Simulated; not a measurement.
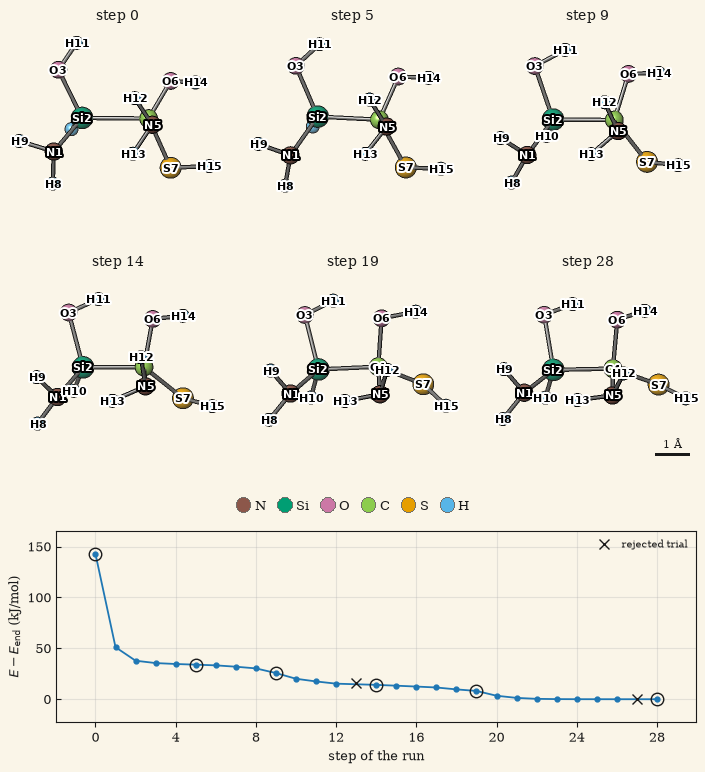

Frames of a relaxation of CH$_{8}$N$_{2}$O$_{2}$SSi, marked on the history of the run. The picture is a ball-and-stick view, seen face on.

The run prepares an end point of a later path (torsion) calculation, from a guessed geometry.

Theory: RKS PBE0/STO-3G. (no spin polarisation; force threshold 0.015 eV/Å; at most 40 steps)

Q: Describe the path.

A: The largest moves after the best rigid fit, 1.06 Å, are those of S7 and H12. Largest moves by element: S 1.06 Å, H 1.05 Å, O 1.03 Å, N 0.81 Å, Si 0.30 Å, C 0.22 Å. Near-neighbour distances that change, for instance: C4–O6 1.346 → 1.506 Å, N1–Si2 1.666 → 1.782 Å, Si2–C4 2.038 → 1.928 Å, O6–H14 0.957 → 1.019 Å. Among the angles between lasting bonds that change: Si2–O3–H11 114.4° → 96.1°, Si2–C4–O6 115.0° → 100.5°, N1–Si2–O3 100.0° → 113.1°. Groups turn about C4–O6 by about 85°, C4–N5 by about 75°, Si2–O3 by about 55°. The energy falls by 142.7 kJ/mol in 26 accepted moves (28 points after the start). The largest force component goes from 5.6 to 0.0051 eV/Å. The line search rejected the trial steps at points 13, 27 of the run. The run took roughly 4 core-minutes on a shared host. From step 0 to 5: H9 moves most (0.30 Å), energy −108.8 kJ/mol. From step 5 to 9: H11 moves most (0.42 Å), energy −8.25 kJ/mol. From step 9 to 14: O and S atoms move most (0.36 Å), energy −11.6 kJ/mol. From step 14 to 19: H12 moves most (0.52 Å), energy −5.97 kJ/mol. From step 19 to 28: H14 moves most (0.39 Å), energy −8.15 kJ/mol.

| step | E − E(0), kJ/mol | largest force component, eV/Å | note |
| --- | --- | --- | --- |
| 0 | 0.00 | 5.5914 |  |
| 1 | -91.60 | 1.8253 |  |
| 2 | -104.89 | 0.5645 |  |
| 3 | -107.21 | 0.3005 |  |
| 4 | -108.11 | 0.1342 |  |
| 5 | -108.78 | 0.1792 |  |
| 6 | -109.45 | 0.5758 |  |
| 7 | -110.78 | 0.7100 |  |
| 8 | -112.44 | 1.4847 |  |
| 9 | -117.02 | 0.8767 |  |
| 10 | -122.64 | 0.7908 |  |
| 11 | -125.26 | 0.4096 |  |
| 12 | -127.45 | 0.2530 |  |
| 13 | -127.21 | 0.4187 | rejected |
| 14 | -128.62 | 0.0786 |  |
| 15 | -129.44 | 0.1006 |  |
| 16 | -130.29 | 0.3623 |  |
| 17 | -131.20 | 0.5014 |  |
| 18 | -133.08 | 0.4650 |  |
| 19 | -134.60 | 1.1851 |  |
| 20 | -139.32 | 0.6465 |  |
| 21 | -141.42 | 0.2766 |  |
| 22 | -142.36 | 0.0921 |  |
| 23 | -142.63 | 0.0833 |  |
| 24 | -142.71 | 0.0619 |  |
| 25 | -142.72 | 0.0829 |  |
| 26 | -142.74 | 0.0153 |  |
| 27 | -142.73 | 0.0260 | rejected |
| 28 | -142.75 | 0.0051 |  |

Limits of the set-up: STO-3G is a minimal basis, so the numbers are rough.
